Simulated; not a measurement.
# Phonon sideband

A model of a colour centre with displaced harmonic modes; the modes are chosen for illustration and stand for no material. The left panel shows six vibrations and how strongly an electronic transition excites each, the right one the spectrum that follows, at 0 K and 300 K. The transition without any vibration lies at 1.936 eV (dashed).

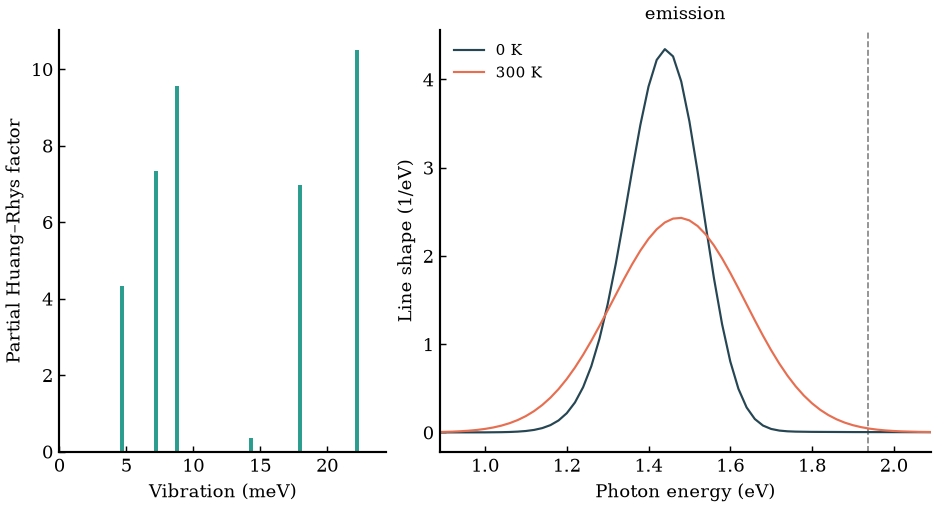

The Huang–Rhys factors add up to 39.09, the mean number of quanta that the transition leaves behind at low temperature. The mode at 22.2 meV carries the largest part of the relaxation energy, which is 0.52 eV in all. At absolute zero the zero-phonon line has a share exp(−39.09) = 1.1 × 10⁻¹⁷ of the line shape, before the factor of the photon energy that emission and absorption add, so the spectrum is all sideband. From 0 K to 300 K the emission's width at half height goes from 200 to 360 meV.

Unless a measurement is named, the values are calculated.

The run (sum-sidebands (post-processing)) took 3.5 s on 1 thread of Arm Neoverse N1, shared host.
